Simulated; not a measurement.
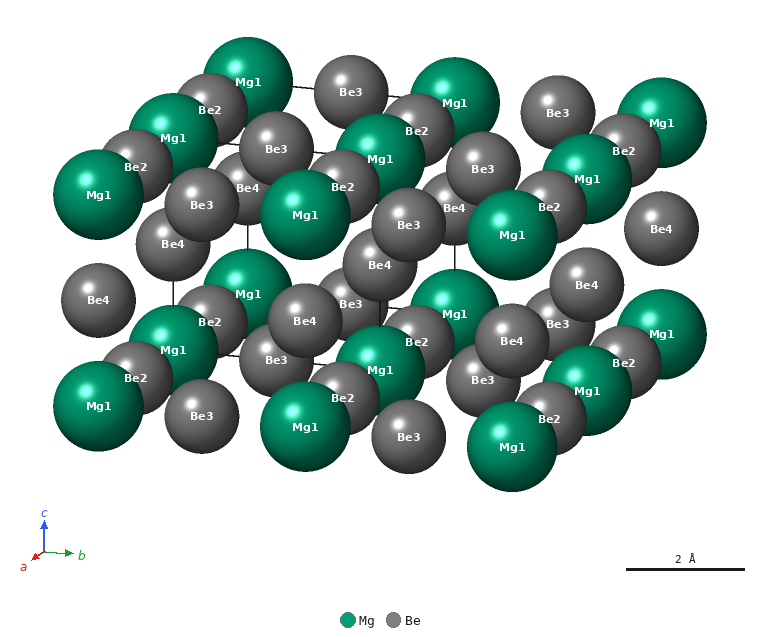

Fig. 1: The starting structure (spheres-only view of the cell of the calculation, repeated 2 × 2 × 1, seen slightly off an axis; atoms are numbered from 1 in the order of the input).

**Run report: MgBe₃, geometry relaxation (part 1 of 2)**

System: MgBe₃ (4 atoms in the cell).
Method: DFT PBE, scalar-relativistic, plane waves, PAW, no spin polarisation.

The structure was made by swapping elements on the sites of another compound; it need not be a known phase. It belongs to a series of runs on one base structure; here: ReO3 type (Pm-3m, No. 221). Figures and captions count atoms from 1; the log counts them from 0 in places.

## What the program printed
```
Engine: dft, x86_64-unknown-linux-gnu
Pseudopotentials: kind: paw
Pseudopotential: Mg, paw, valence charge 10, recommended cutoff 420 eV (normal), Mg.paw
Pseudopotential: Be, paw, valence charge 2, recommended cutoff 420 eV (normal), Be.paw
Functional definition: PBE
  parameter kappa = 0.804
  parameter beta = 0.06672455060314922
  exchange = pbe_x(kappa = kappa, mu = beta*pi^2/3)
  correlation = pbe_c(beta = beta)
Crystal: 4 atoms, lattice volume = 52.835 Å³
Basis set: ecut = 420 eV, 1021 PW (Γ), exchange–correlation on 54×54×54 points (8 copies of the dense FFT grid, shifted against one another)
Bands: 12, of which v1, the nominal top of the filled ones, is band 8 counted from 1 (7 counted from 0)
Symmetry: 48 space group operations
Space group: Pm-3m (ITA 221), of the structure as read, at distance tolerance 3.8e-5 Å
k-points: 10 of 64
Non-local potential: Mg, projectors of the file, l = 0: 3, l = 1: 2, l = 2: 1
Non-local potential: Be, projectors of the file, l = 0: 2, l = 1: 2, l = 2: 1
PAW form: soft (Blöchl's): semilocal exchange-correlation on the pseudo side does not see the compensation charge
PAW one-centre angular grid: Mg, 110 points (default); XC on 64 Gauss nodes
PAW one-centre angular grid: Be, 110 points (default); XC on 64 Gauss nodes
Initial density: superposition of atomic densities (neutral atoms: chi_scale 0, normalization atom), corrected by the library's trained network
Initial wavefunctions: pseudopotential atomic-orbital guess
Functional: x = pbe(κ = 0.804, μ = 0.2195149727645171), c = pbe(β = 0.06672455060314922)
SCF iter   1: F=—  HF=-2189.662422 eV  |F-HF|=—  |Δ(HF+E_count)|=         —  Δρ=5.22e-3  dr2=3.18e-2  ethr=1.77e-3  ⟨swp⟩=5.7  Hψ=770  notcnv=0
preconditioner: auto → none  [insulator: Δε(μ)=0.176 eV  Ē_g=6.268 eV  σ=0.100 eV  W_gap=0.72  n_scr=6 (ndim 8)  ℏωp=14.4 eV  f_vac=0.007  D(μ)=2.98/eV (n_scr^D=26)  ε∞_Penn≈6.3]
SCF iter   2: F=—  HF=-2189.652954 eV  |F-HF|=—  |Δ(HF+E_count)|=   9.47e-3  Δρ=1.19e-3  dr2=6.62e-4  ethr=1.99e-4  ⟨swp⟩=2.2  Hψ=237  notcnv=0
SCF iter   3: F=—  HF=-2189.653040 eV  |F-HF|=—  |Δ(HF+E_count)|=   8.60e-5  Δρ=4.26e-4  dr2=7.12e-5  ethr=4.14e-6  ⟨swp⟩=2.7  Hψ=212  notcnv=0
SCF iter   4: F=—  HF=-2189.652999 eV  |F-HF|=—  |Δ(HF+E_count)|=   4.09e-5  Δρ=7.03e-5  dr2=2.21e-6  ethr=4.45e-7  ⟨swp⟩=2.2  Hψ=171  notcnv=0
iter 5 did not close the SCF: its close was put off for the readings that it lacked (scf_convergence_deferred on its scf_iter line)
SCF iter   5: F=-2189.653001 eV  HF=-2189.653001 eV  |F-HF|=6.75e-9  |Δ(HF+E_count)|=   2.52e-6  Δρ=5.69e-6  dr2=1.65e-8  ethr=1.38e-8  ⟨swp⟩=2.0  Hψ=157  notcnv=0
SCF iter   6: F=-2189.653001 eV  HF=-2189.653001 eV  |F-HF|=1.07e-10  |Δ(HF+E_count)|=   1.51e-8  Δρ=6.69e-7  dr2=1.56e-10  ethr=1.03e-10  ⟨swp⟩=2.6  Hψ=516  notcnv=0
SCF 1 converged in 6 iterations: F = -2189.653001 eV  dr2 = 1.56e-10
  greatest PAW one-centre occupation: 1.002 electrons in one spin orbital (limit 2), on the Mg atom at site 0 (counted from 0), in its partial waves of l = 1
relax step   1: F+E_penalty+E_count = -2189.65300123 eV  Δ(F+E_penalty+E_count) = +0.000e0 eV  max|allowed force component| = 2.198e-31 eV/Å  Δτ_max = 0.0000 Å  P = +45.295 GPa  Ω = 52.835 Å³  (6 SCF iters, dr2 threshold 1.00e-7 eV, accepted)
Crystal: 4 atoms, lattice volume = 60.945 Å³
Basis set: ecut = 420 eV, 1213 PW (Γ), exchange–correlation on 54×54×54 points (8 copies of the dense FFT grid, shifted against one another)
Initial density: handed on by an earlier stage of this run
Initial wavefunctions: those handed on with the density
iter 1 solved again at ethr=1.59e-4 eV; its pass at ethr=3.10e-3 eV (dr2=2.55e-2 eV) is discarded
SCF iter   1: F=—  HF=-2191.524994 eV  |F-HF|=—  |Δ(HF+E_count)|=         —  Δρ=5.64e-3  dr2=2.59e-2  ethr=1.59e-4  ⟨swp⟩=1.1  Hψ=890  notcnv=0
preconditioner: auto → LDOS  [metal: Δε(μ)=0.054 eV  Ē_g=5.808 eV  σ=0.100 eV  W_gap=0.29  n_scr=6 (ndim 8)  ℏωp=13.5 eV  f_vac=0.024  D(μ)=3.32/eV (n_scr^D=26)  β→1.0]
SCF iter   2: F=—  HF=-2191.519089 eV  |F-HF|=—  |Δ(HF+E_count)|=   5.91e-3  Δρ=2.20e-3  dr2=2.70e-3  ethr=1.59e-4  ⟨swp⟩=2.0  Hψ=197  notcnv=0
SCF iter   3: F=—  HF=-2191.520478 eV  |F-HF|=—  |Δ(HF+E_count)|=   1.39e-3  Δρ=9.69e-4  dr2=5.55e-4  ethr=1.69e-5  ⟨swp⟩=2.1  Hψ=197  notcnv=0
SCF iter   4: F=—  HF=-2191.520551 eV  |F-HF|=—  |Δ(HF+E_count)|=   7.23e-5  Δρ=3.11e-4  dr2=4.00e-5  ethr=3.47e-6  ⟨swp⟩=2.0  Hψ=204  notcnv=0
SCF iter   5: F=—  HF=-2191.520562 eV  |F-HF|=—  |Δ(HF+E_count)|=   1.17e-5  Δρ=2.12e-5  dr2=1.89e-7  ethr=2.50e-9  ⟨swp⟩=4.4  Hψ=701  notcnv=0
SCF iter   6: F=-2191.520563 eV  HF=-2191.520563 eV  |F-HF|=1.36e-8  |Δ(HF+E_count)|=   9.50e-7  Δρ=3.35e-6  dr2=5.51e-9  ethr=1.18e-9  ⟨swp⟩=2.0  Hψ=405  notcnv=0
SCF 2 converged in 6 iterations: F = -2191.520563 eV  dr2 = 5.51e-9
  greatest PAW one-centre occupation: 1.001 electrons in one spin orbital (limit 2), on the Mg atom at site 0 (counted from 0), in its partial waves of l = 1
relax step   2: F+E_penalty+E_count = -2191.52056340 eV  Δ(F+E_penalty+E_count) = -1.868e0 eV  max|allowed force component| = 4.692e-30 eV/Å  Δτ_max = 0.0000 Å  P = +29.288 GPa  Ω = 60.945 Å³  energy of the carried Pulay correction = -8.403e-4 eV  (6 SCF iters, dr2 threshold 4.00e-7 eV, accepted)
Crystal: 4 atoms, lattice volume = 69.845 Å³
Basis set: ecut = 420 eV, 1357 PW (Γ), exchange–correlation on 54×54×54 points (8 copies of the dense FFT grid, shifted against one another)
iter 1 solved again at ethr=1.20e-4 eV; its pass at ethr=3.10e-3 eV (dr2=1.92e-2 eV) is discarded
SCF iter   1: F=—  HF=-2192.793127 eV  |F-HF|=—  |Δ(HF+E_count)|=         —  Δρ=4.00e-3  dr2=1.93e-2  ethr=1.20e-4  ⟨swp⟩=1.0  Hψ=886  notcnv=0
preconditioner: auto → LDOS  [insulator: Δε(μ)=0.212 eV  Ē_g=5.384 eV  σ=0.100 eV  W_gap=0.77  n_scr=6 (ndim 8)  ℏωp=12.6 eV  f_vac=0.027  D(μ)=2.11/eV (n_scr^D=18)  ε∞_Penn≈6.4  β→1.0]
SCF iter   2: F=—  HF=-2192.788635 eV  |F-HF|=—  |Δ(HF+E_count)|=   4.49e-3  Δρ=1.21e-3  dr2=2.24e-3  ethr=1.20e-4  ⟨swp⟩=2.1  Hψ=176  notcnv=0
SCF iter   3: F=—  HF=-2192.789672 eV  |F-HF|=—  |Δ(HF+E_count)|=   1.04e-3  Δρ=5.03e-4  dr2=2.17e-4  ethr=1.40e-5  ⟨swp⟩=2.0  Hψ=162  notcnv=0
SCF iter   4: F=—  HF=-2192.790171 eV  |F-HF|=—  |Δ(HF+E_count)|=   4.99e-4  Δρ=2.93e-4  dr2=3.42e-5  ethr=1.35e-6  ⟨swp⟩=2.0  Hψ=203  notcnv=0
SCF iter   5: F=—  HF=-2192.790144 eV  |F-HF|=—  |Δ(HF+E_count)|=   2.67e-5  Δρ=3.19e-5  dr2=5.76e-7  ethr=2.14e-7  ⟨swp⟩=2.0  Hψ=199  notcnv=0
SCF iter   6: F=-2192.790146 eV  HF=-2192.790146 eV  |F-HF|=3.38e-8  |Δ(HF+E_count)|=   1.62e-6  Δρ=1.09e-5  dr2=3.36e-8  ethr=2.50e-9  ⟨swp⟩=5.5  Hψ=584  notcnv=0
SCF 3 converged in 6 iterations: F = -2192.790146 eV  dr2 = 3.36e-8
relax step   3: F+E_penalty+E_count = -2192.79014583 eV  Δ(F+E_penalty+E_count) = -1.270e0 eV  max|allowed force component| = 1.166e-31 eV/Å  Δτ_max = 0.0000 Å  P = +17.289 GPa  Ω = 69.845 Å³  energy of the carried Pulay correction = -1.636e-3 eV  (6 SCF iters, dr2 threshold 4.00e-7 eV, accepted)
Crystal: 4 atoms, lattice volume = 79.833 Å³
Basis set: ecut = 420 eV, 1551 PW (Γ), exchange–correlation on 54×54×54 points (8 copies of the dense FFT grid, shifted against one another)
iter 1 solved again at ethr=1.29e-4 eV; its pass at ethr=3.10e-3 eV (dr2=2.07e-2 eV) is discarded
SCF iter   1: F=—  HF=-2193.587649 eV  |F-HF|=—  |Δ(HF+E_count)|=         —  Δρ=3.45e-3  dr2=2.08e-2  ethr=1.29e-4  ⟨swp⟩=1.1  Hψ=847  notcnv=0
preconditioner: auto → LDOS  [insulator: Δε(μ)=0.367 eV  Ē_g=5.000 eV  σ=0.100 eV  W_gap=0.89  n_scr=18 (ndim 8)  ℏωp=11.8 eV  f_vac=0.038  D(μ)=2.40/eV (n_scr^D=18)  ε∞_Penn≈6.5  β→1.0]
SCF iter   2: F=—  HF=-2193.581947 eV  |F-HF|=—  |Δ(HF+E_count)|=   5.70e-3  Δρ=1.05e-3  dr2=2.11e-3  ethr=1.29e-4  ⟨swp⟩=2.6  Hψ=163  notcnv=0
SCF iter   3: F=—  HF=-2193.582814 eV  |F-HF|=—  |Δ(HF+E_count)|=   8.67e-4  Δρ=2.90e-4  dr2=1.49e-4  ethr=1.32e-5  ⟨swp⟩=2.0  Hψ=156  notcnv=0
SCF iter   4: F=—  HF=-2193.583403 eV  |F-HF|=—  |Δ(HF+E_count)|=   5.89e-4  Δρ=8.89e-5  dr2=3.72e-6  ethr=9.30e-7  ⟨swp⟩=2.5  Hψ=188  notcnv=0
SCF iter   5: F=-2193.583401 eV  HF=-2193.583401 eV  |F-HF|=4.00e-7  |Δ(HF+E_count)|=   2.54e-6  Δρ=1.64e-5  dr2=2.00e-7  ethr=2.50e-9  ⟨swp⟩=6.4  Hψ=605  notcnv=0
SCF 4 converged in 5 iterations: F = -2193.583401 eV  dr2 = 2.00e-7
relax step   4: F+E_penalty+E_count = -2193.58340127 eV  Δ(F+E_penalty+E_count) = -7.933e-1 eV  max|allowed force component| = 6.651e-32 eV/Å  Δτ_max = 0.0000 Å  P = +8.918 GPa  Ω = 79.833 Å³  energy of the carried Pulay correction = -2.404e-3 eV  (5 SCF iters, dr2 threshold 4.00e-7 eV, accepted)
Crystal: 4 atoms, lattice volume = 90.730 Å³
Basis set: ecut = 420 eV, 1791 PW (Γ), exchange–correlation on 54×54×54 points (8 copies of the dense FFT grid, shifted against one another)
iter 1 solved again at ethr=1.16e-4 eV; its pass at ethr=3.10e-3 eV (dr2=1.86e-2 eV) is discarded
SCF iter   1: F=—  HF=-2193.984605 eV  |F-HF|=—  |Δ(HF+E_count)|=         —  Δρ=2.84e-3  dr2=1.86e-2  ethr=1.16e-4  ⟨swp⟩=1.0  Hψ=851  notcnv=0
preconditioner: auto → LDOS  [insulator: Δε(μ)=0.331 eV  Ē_g=4.655 eV  σ=0.100 eV  W_gap=0.75  n_scr=18 (ndim 8)  ℏωp=11.0 eV  f_vac=0.043  D(μ)=1.73/eV (n_scr^D=6)  ε∞_Penn≈6.6  β→1.0]
SCF iter   2: F=—  HF=-2193.978719 eV  |F-HF|=—  |Δ(HF+E_count)|=   5.89e-3  Δρ=5.13e-4  dr2=2.65e-4  ethr=1.16e-4  ⟨swp⟩=2.0  Hψ=166  notcnv=0
SCF iter   3: F=—  HF=-2193.979246 eV  |F-HF|=—  |Δ(HF+E_count)|=   5.26e-4  Δρ=2.01e-4  dr2=1.86e-5  ethr=1.66e-6  ⟨swp⟩=2.0  Hψ=203  notcnv=0
SCF iter   4: F=—  HF=-2193.979238 eV  |F-HF|=—  |Δ(HF+E_count)|=   8.14e-6  Δρ=4.69e-5  dr2=9.94e-7  ethr=1.16e-7  ⟨swp⟩=2.0  Hψ=204  notcnv=0
SCF iter   5: F=-2193.979239 eV  HF=-2193.979238 eV  |F-HF|=4.32e-8  |Δ(HF+E_count)|=   9.29e-7  Δρ=7.94e-6  dr2=3.35e-8  ethr=2.50e-9  ⟨swp⟩=5.8  Hψ=593  notcnv=0
SCF 5 converged in 5 iterations: F = -2193.979239 eV  dr2 = 3.35e-8
relax step   5: F+E_penalty+E_count = -2193.97923851 eV  Δ(F+E_penalty+E_count) = -3.958e-1 eV  max|allowed force component| = 7.818e-32 eV/Å  Δτ_max = 0.0000 Å  P = +3.134 GPa  Ω = 90.730 Å³  energy of the carried Pulay correction = -3.124e-3 eV  (5 SCF iters, dr2 threshold 4.00e-7 eV, accepted)
Crystal: 4 atoms, lattice volume = 99.555 Å³
Basis set: ecut = 420 eV, 1935 PW (Γ), exchange–correlation on 54×54×54 points (8 copies of the dense FFT grid, shifted against one another)
iter 1 solved again at ethr=7.81e-5 eV; its pass at ethr=3.10e-3 eV (dr2=1.25e-2 eV) is discarded
SCF iter   1: F=—  HF=-2194.061373 eV  |F-HF|=—  |Δ(HF+E_count)|=         —  Δρ=2.10e-3  dr2=1.24e-2  ethr=7.81e-5  ⟨swp⟩=1.0  Hψ=844  notcnv=0
preconditioner: auto → LDOS  [insulator: Δε(μ)=0.304 eV  Ē_g=4.423 eV  σ=0.100 eV  W_gap=0.75  n_scr=18 (ndim 8)  ℏωp=10.5 eV  f_vac=0.048  D(μ)=1.69/eV (n_scr^D=6)  ε∞_Penn≈6.7  β→1.0]
SCF iter   2: F=—  HF=-2194.056922 eV  |F-HF|=—  |Δ(HF+E_count)|=   4.45e-3  Δρ=4.66e-4  dr2=1.22e-4  ethr=7.73e-5  ⟨swp⟩=2.1  Hψ=171  notcnv=0
SCF iter   3: F=—  HF=-2194.057000 eV  |F-HF|=—  |Δ(HF+E_count)|=   7.78e-5  Δρ=2.52e-4  dr2=3.22e-5  ethr=7.65e-7  ⟨swp⟩=2.0  Hψ=206  notcnv=0
SCF iter   4: F=—  HF=-2194.056970 eV  |F-HF|=—  |Δ(HF+E_count)|=   3.06e-5  Δρ=5.06e-5  dr2=1.75e-6  ethr=2.01e-7  ⟨swp⟩=2.0  Hψ=199  notcnv=0
SCF iter   5: F=-2194.056973 eV  HF=-2194.056973 eV  |F-HF|=5.92e-9  |Δ(HF+E_count)|=   3.68e-6  Δρ=9.15e-6  dr2=5.24e-8  ethr=2.50e-9  ⟨swp⟩=6.8  Hψ=622  notcnv=0
SCF 6 converged in 5 iterations: F = -2194.056973 eV  dr2 = 5.24e-8
relax step   6: F+E_penalty+E_count = -2194.05697318 eV  Δ(F+E_penalty+E_count) = -7.773e-2 eV  max|allowed force component| = 6.664e-32 eV/Å  Δτ_max = 0.0000 Å  P = -0.132 GPa  Ω = 99.555 Å³  energy of the carried Pulay correction = -3.636e-3 eV  (5 SCF iters, dr2 threshold 4.00e-7 eV, accepted)
Basis set: ecut = 420 eV, 1935 PW (Γ), exchange–correlation on 64×64×64 points (8 copies of the dense FFT grid, shifted against one another)
Initial wavefunctions: pseudopotential atomic-orbital guess (no wavefunctions were taken with the density)
iter 1 solved again at ethr=2.65e-6 eV; its pass at ethr=3.10e-3 eV (dr2=4.25e-4 eV) is discarded
SCF iter   1: F=—  HF=-2194.149446 eV  |F-HF|=—  |Δ(HF+E_count)|=         —  Δρ=1.38e-3  dr2=3.31e-4  ethr=2.65e-6  ⟨swp⟩=2.4  Hψ=1005  notcnv=0
preconditioner: auto → LDOS  [insulator: Δε(μ)=0.300 eV  Ē_g=4.427 eV  σ=0.100 eV  W_gap=0.75  n_scr=18 (ndim 8)  ℏωp=10.5 eV  f_vac=0.036  D(μ)=1.69/eV (n_scr^D=6)  ε∞_Penn≈6.7  β→1.0]
SCF iter   2: F=—  HF=-2194.150041 eV  |F-HF|=—  |Δ(HF+E_count)|=   5.95e-4  Δρ=5.10e-4  dr2=9.54e-5  ethr=2.07e-6  ⟨swp⟩=2.0  Hψ=203  notcnv=0
SCF iter   3: F=—  HF=-2194.149908 eV  |F-HF|=—  |Δ(HF+E_count)|=   1.32e-4  Δρ=5.78e-5  dr2=8.24e-7  ethr=5.96e-7  ⟨swp⟩=2.0  Hψ=199  notcnv=0
SCF iter   4: F=—  HF=-2194.150059 eV  |F-HF|=—  |Δ(HF+E_count)|=   1.51e-4  Δρ=5.52e-6  dr2=2.47e-8  ethr=5.15e-9  ⟨swp⟩=2.0  Hψ=204  notcnv=0
SCF iter   5: F=-2194.150059 eV  HF=-2194.150059 eV  |F-HF|=4.32e-11  |Δ(HF+E_count)|=   3.45e-8  Δρ=1.24e-6  dr2=1.66e-9  ethr=1.60e-11  ⟨swp⟩=5.6  Hψ=516  notcnv=0
SCF 7 converged in 5 iterations: F = -2194.150059 eV  dr2 = 1.66e-9
  greatest PAW one-centre occupation: 1.000 electrons in one spin orbital (limit 2), on the Mg atom at site 0 (counted from 0), in its partial waves of l = 1
relax step   7: F+E_penalty+E_count = -2194.15005917 eV  Δ(F+E_penalty+E_count) = -9.309e-2 eV  max|allowed force component| = 7.883e-32 eV/Å  Δτ_max = 0.0000 Å  P = +0.937 GPa  Ω = 99.555 Å³  stress off target by 9.37e-1 GPa  SCF on the basis re-selected at this cell (its energy is not comparable with the rows above)  (5 SCF iters)
basis re-selected at this cell: Δ(F+E_penalty+E_count) = -9.309e-2 eV, ΔP = +1.069 GPa vs the last step (what re-selecting the basis moved, of the pressure what is left beyond the Pulay correction that the steps carried, after the strain that the cell walked since its last selection, with what the two solves' SCF thresholds leave and, on support functions, any second-order correction that the steps lacked; it is no measure of the basis error at this ecutwfc). The dense FFT grid was sized anew with the basis: this SCF ran on 32×32×32 points, the steps before it on 27×27×27, so part of this shift can come from that change (see relax.cell in the input reference). This SCF's stress stands 9.37e-1 GPa from its target on what of the cell is left free (relax.cell.stress_tol is 4.00e-1 GPa) and its largest allowed force component is 7.88e-32 eV/Å (relax.f_tol is 4.00e-2 eV/Å): not within both, so this SCF does not close the relaxation
Crystal: 4 atoms, lattice volume = 102.548 Å³
Basis set: ecut = 420 eV, 2007 PW (Γ), exchange–correlation on 64×64×64 points (8 copies of the dense FFT grid, shifted against one another)
iter 1 solved again at ethr=7.48e-6 eV; its pass at ethr=3.10e-3 eV (dr2=1.20e-3 eV) is discarded
```

Run time: the PBE cell relaxation behind this (4 atoms in its input) took 7.7 s (wall time) on one thread of Intel Xeon Platinum 8488C (Sapphire Rapids), with a peak memory of 0.36 GiB. Launch command: `dft run input.yaml --threads 1 --pin off --max-ram 2560MiB --backend cpu --events-out ev --progress --plain --runs-dir out`. The host was shared, so the time is rough. The program was a development build.
